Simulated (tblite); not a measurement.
# Frequency calculation of C$_{2}$H$_{10}$OSSi$_{2}$

C$_{2}$H$_{10}$OSSi$_{2}$, computed with GFN2-xTB harmonic vibrations, gas phase (tblite 0.8.0).

It belongs to a series of runs on one base structure; here: C replaced by Si.

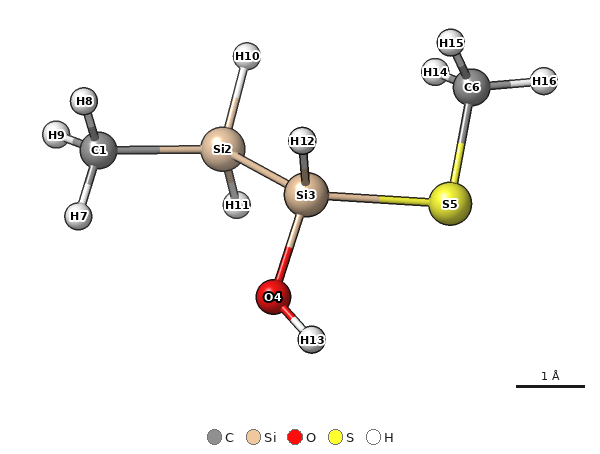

The structure as given in the input (ball-and-stick view, seen at a tilt; atoms are numbered from 1 in the order of the input).

Input:
```
{"job": {"kind": "ir", "xc": "GFN2-xTB", "basis": "xTB"}, "charge": 0, "multiplicity": 1}
C     -2.790198     0.228835     0.480597
Si    -1.089132     0.602596    -0.269295
Si     0.417214    -0.994113     0.448789
O     -0.148556    -2.412423    -0.104322
S      2.396026    -0.769996    -0.403962
C      2.788295     0.895104     0.200285
H     -3.106845    -0.782705     0.243785
H     -2.768675     0.321134     1.562935
H     -3.549023     0.909994     0.107877
H     -0.680407     1.949268     0.175705
H     -1.215956     0.693134    -1.732865
H      0.689841    -1.120267     1.889007
H      0.426132    -3.154990    -0.276425
H      2.101776     1.611325    -0.241248
H      2.717074     0.916831     1.283339
H      3.804835     1.115216    -0.108128
```

The first line tells a small driver script what to run in tblite; the rest is the geometry in Å.

Run on 1 CPU thread, shared host.

Launched with:
```bash
OMP_NUM_THREADS=1 python <driver script> task.json out
```

What the program printed:
```
mode    cm-1     km/mol
  1      16.3      0.23
  2      49.1      4.08
  3      81.7      1.31
  4     117.6      0.18
  5     127.3      1.91
  6     130.2      0.79
  7     163.6     17.74
  8     177.1      4.26
  9     222.6      5.69
 10     292.2     97.08
 11     398.9     50.15
 12     422.2     21.72
 13     525.8     79.83
 14     562.9     13.81
 15     636.2    495.55
 16     678.1    104.34
 17     691.9     28.31
 18     736.6      3.35
 19     756.7     51.86
 20     799.4    108.81
 21     801.3    332.86
 22     820.3     76.82
 23     836.3    214.43
 24     899.4    122.96
 25     951.9      0.19
 26     962.6      3.24
 27    1325.7      2.27
 28    1368.9      6.89
 29    1457.3      6.08
 30    1463.0      6.89
 31    1484.9      0.17
 32    1487.1      0.84
 33    2147.3    218.15
 34    2154.9    317.33
 35    2187.8    323.57
 36    3025.8      9.35
 37    3030.2     11.95
 38    3034.0     27.01
 39    3040.6     25.47
 40    3043.5     11.74
 41    3058.8      2.83
 42    3639.1     18.45
```

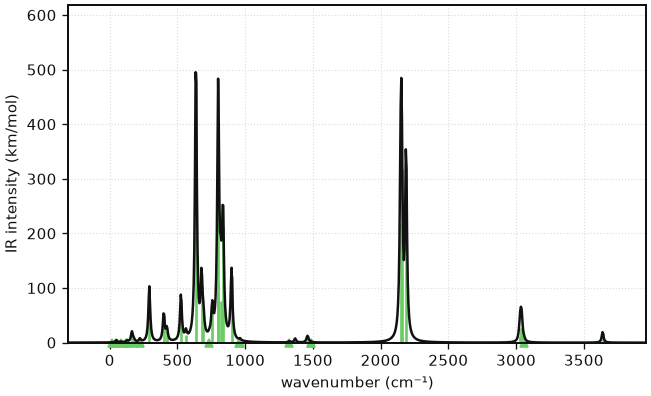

Harmonic infrared spectrum, unscaled: sticks (degenerate modes added up, dark ones marked on the axis) with a Lorentzian envelope of 16 cm⁻¹ full width, scaled to the tallest stick. 42 modes from 16 to 3639 cm⁻¹, none imaginary. The strongest line is at 636 cm⁻¹ (496 km/mol).

Key numbers:

| quantity | value |
| --- | --- |
| outcome | converged |
| total energy | −549.8596 eV |
| zero-point energy | 71.2030 kcal/mol |
| peak memory | 0.18 GiB |

The GFN2-xTB harmonic vibrations run behind this (16 atoms in its input) took 0.5 s of wall time on one thread of Arm Neoverse V2. The machine was shared with other jobs.
